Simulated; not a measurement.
## Run report: CH5OSi, single-point calculation

The run: single-point calculation of CH5OSi, multiplicity 2. Method and program: MP2/def2-SVP, UHF.

The geometry was optimised with B3LYP/def2-SVP.

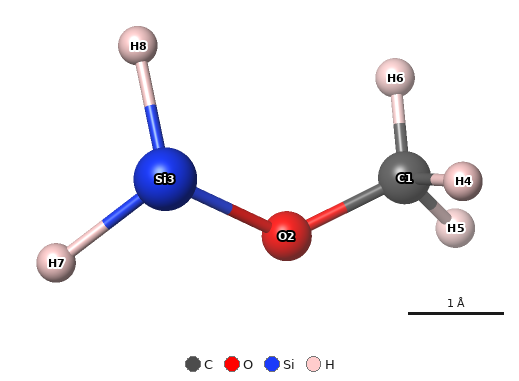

Fig. 1: The structure as given in the input (ball-and-stick view, seen at a tilt; atoms are numbered from 1 in the order of the input). Bond lengths as drawn: C–H 1.10 to 1.11 Å, C–O 1.41 Å, H–Si 1.49 to 1.51 Å and O–Si 1.67 Å.

Input file
```yaml
crystal:
  periodic: [false, false, false]
  atoms:
    - symbol: C
      position_ang: [-0.293086, 1.169767, -0.690676]
    - symbol: O
      position_ang: [-0.748274, -0.034206, -0.118817]
    - symbol: Si
      position_ang: [0.185577, -1.187020, 0.651847]
    - symbol: H
      position_ang: [0.249536, 0.991951, -1.637459]
    - symbol: H
      position_ang: [-1.165433, 1.804727, -0.912477]
    - symbol: H
      position_ang: [0.376200, 1.729575, -0.009855]
    - symbol: H
      position_ang: [-0.781789, -2.122142, 1.302846]
    - symbol: H
      position_ang: [1.063669, -0.533652, 1.687491]
basis:
  gaussian: {orbitals: def2-SVP}
magnetization: {spin_polarized: true, initial_magnetization: 1}
correlation: {method: mp2, frozen_orbitals: {C: 1, H: 0, O: 1, Si: 5}}
```

Run on 1 thread of Arm Neoverse N1, 24 GiB of memory available, shared host.

Command:
```bash
dft run job.yaml --threads 1 --pin off --max-ram 3480MiB --events-out events.jsonl --progress --plain --runs-dir runs
```

What the program printed
```
Functional definition: HF
  name "HF"
  exchange = exact_x
  correlation = 0
701 factors; integrals over basis functions are off by at most 1.2e-3 eV
mean field evaluation 1: about -11001.4212 eV, gradient 2.0e1 eV
mean field evaluation 2: about -11001.4235 eV, gradient 2.0e1 eV
mean field evaluation 4: about -11003.4370 eV, gradient 2.6e0 eV
mean field evaluation 8: about -11003.4933 eV, gradient 1.8e-3 eV
mean field -11003.49332409 eV, -404.3709212246 hartree, gradient 1.5e-6 eV, S^2 0.753059; 0 other end points of the search recorded, 0 dependent functions left out
7 core orbitals not correlated: weight in the atoms' cores, before any rotation towards them, 1.000 or more for the frozen orbitals, at most 0.000 for the correlated occupied ones
reference -11003.49332409 eV, -404.3709212246 hartree; 10, 9 occupied and 54, 55 virtual orbitals, 701 factors
second order -11.20623956 eV of doubles, -0.00000000 eV of singles
Total energy: -11014.69956365 eV, -404.7827429326 hartree
```

Summary

```csv
quantity,value
outcome,converged
total energy,−404.782743 hartree
SCF energy,−404.370921 hartree
MP2 energy,−404.782743 hartree
correlation energy,−0.411822 hartree
basis functions,71
⟨S²⟩,0.753
SCF solution under orbital rotations,stable
wall time,1.2 s
peak memory,0.12 GiB
```
